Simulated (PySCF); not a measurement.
**C₄H₇BrOSi₂: density, localisation and related maps**

Input file:

```
{"job": {"kind": "uv", "xc": "B3LYP", "basis": "def2-SVPD", "nstates": 8, "ntriplets": 3}, "charge": 0, "multiplicity": 1}
C      3.361262    -0.495585     0.424980
C      2.195313    -0.782111     0.366813
Si     0.401693    -1.226009     0.306983
O     -0.241915    -0.841034    -1.145707
Si    -1.223491     0.468368    -1.312859
C     -0.938771     1.218408     0.424831
C     -0.581972     0.058806     1.344978
Br    -2.239422    -0.847883     1.912298
H      4.382277    -0.244519     0.470060
H      0.083889    -2.615287     0.581946
H     -0.653114     1.265927    -2.386068
H     -2.576780    -0.029087    -1.516033
H     -0.075804     1.890341     0.390524
H     -1.775123     1.798213     0.817650
H     -0.122455     0.389441     2.276070
```

Launched as:

```sh
OMP_NUM_THREADS=1 python probes_run.py task.json out
```

Geometry: GFN2-xTB.

Theory: B3LYP/def2-SVPD, SCF density, gas phase in PySCF.

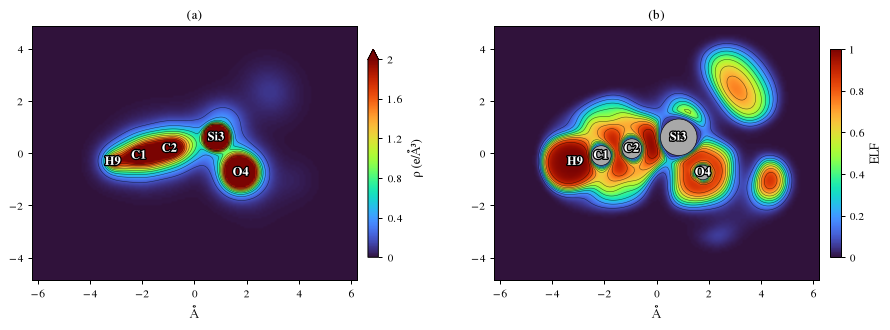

Figure 1. (a) total electron density; (b) ELF on the plane of atoms C2, Si3 and O4. Grey discs cover the atomic cores in the ELF map.

Question: Interpret the plot.

Answer: The section cuts through C, Si, O and H sites. C–C (1.20 Å): the density is about 2.8 e/Å³ at the midpoint; the ELF peaks at about 0.85 between the atoms (a short, multiple covalent bond). Si–O (1.63 Å): the density is about 1.1 e/Å³ at the midpoint; the ELF peaks at about 0.85 between the atoms: a shared but strongly polarised pair. C–Si (1.85 Å): ρ is about 0.95 e/Å³ halfway; the ELF peaks at about 1 between the atoms: a covalent bond. C–H (1.05 Å): ρ at the midpoint is about 2.1 e/Å³; the ELF climbs to about 1 towards the hydrogen, as it does in any bond to H: a covalent bond by its length. The ELF also peaks beside O4, away from the bonds: lone-pair regions.

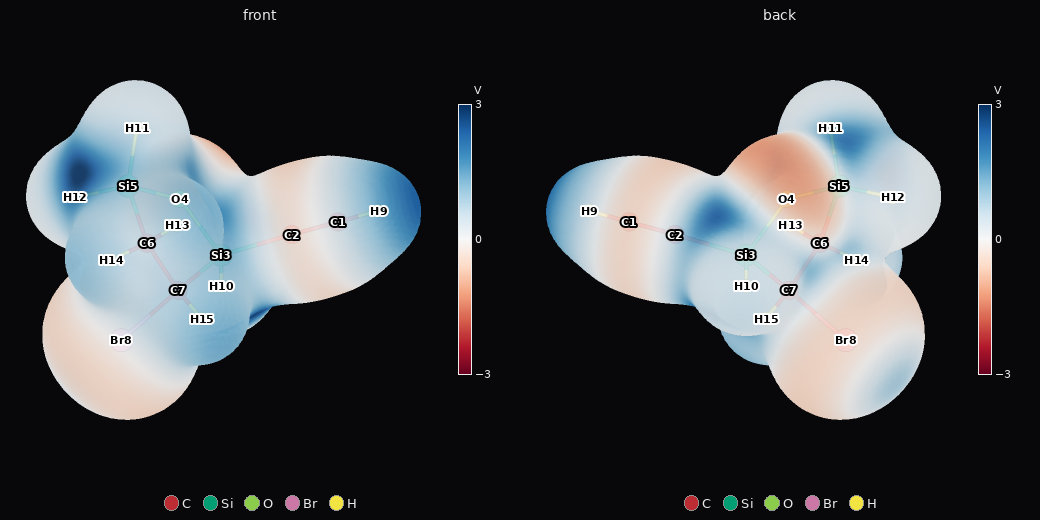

Figure 2. The electrostatic potential painted on the density surface at 0.004 e/bohr³, seen from the front and from behind; red is negative and blue positive.

Question: Which sites attract a positive test charge, and which a negative one?

Answer: A positive charge is drawn to the negative regions and a negative charge to the positive ones. The most negative region (about −1.3 V) lies over O4, the most positive (about +2.7 V) over Si3 and Si5. Br8 shows a σ-hole: about +1.0 V at the tip opposite its bond, against about −0.4 V on its flanks. O4 is a likely acceptor of a hydrogen bond.

Question: What dipole moment does the calculation give?

Answer: Its dipole moment is 2.47 D.

Run time: the TDDFT B3LYP/def2-SVPD run behind this (15 atoms in its input) took 85 s on one thread of AMD EPYC 7R43, with a peak memory of 1.1 GiB. The host was shared, so the time is rough.
